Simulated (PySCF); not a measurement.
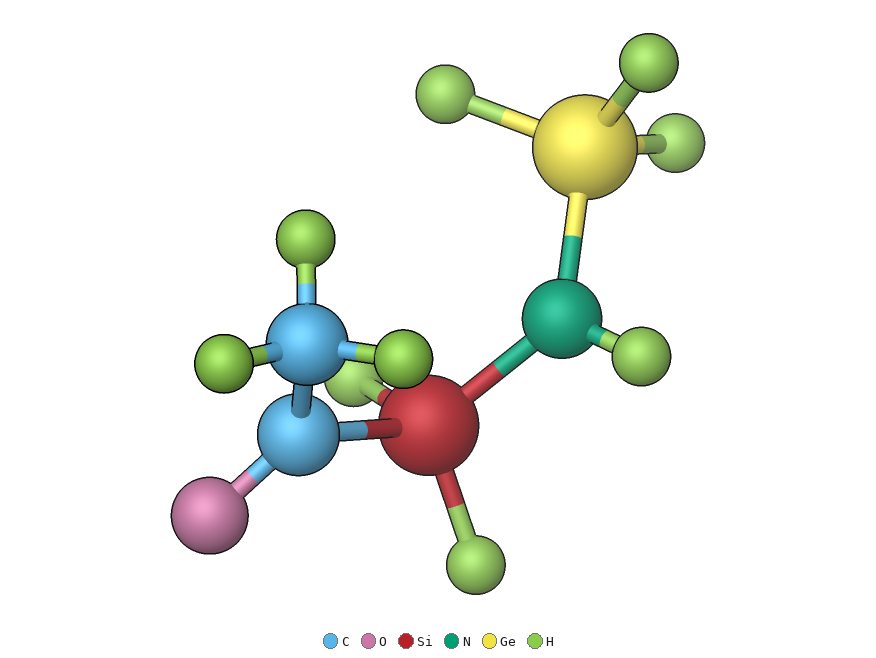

The computed structure is the end point of a PBE0-D3(BJ)/def2-SVP optimisation. No frequency run is at hand to confirm it as a minimum.

Count the atoms of each element.

Answer. C2H9GeNOSi, 15 atoms: 2 carbon, 9 hydrogen, 1 germanium, 1 nitrogen, 1 oxygen and 1 silicon.

Write the SMILES.

Answer. CC(=O)[SiH2][NH][GeH3]

Run time: the PBE0-D3(BJ)/def2-SVP geometry optimisation behind this (15 atoms in its input) took 3.4 min of wall time on one thread (processor not recorded).
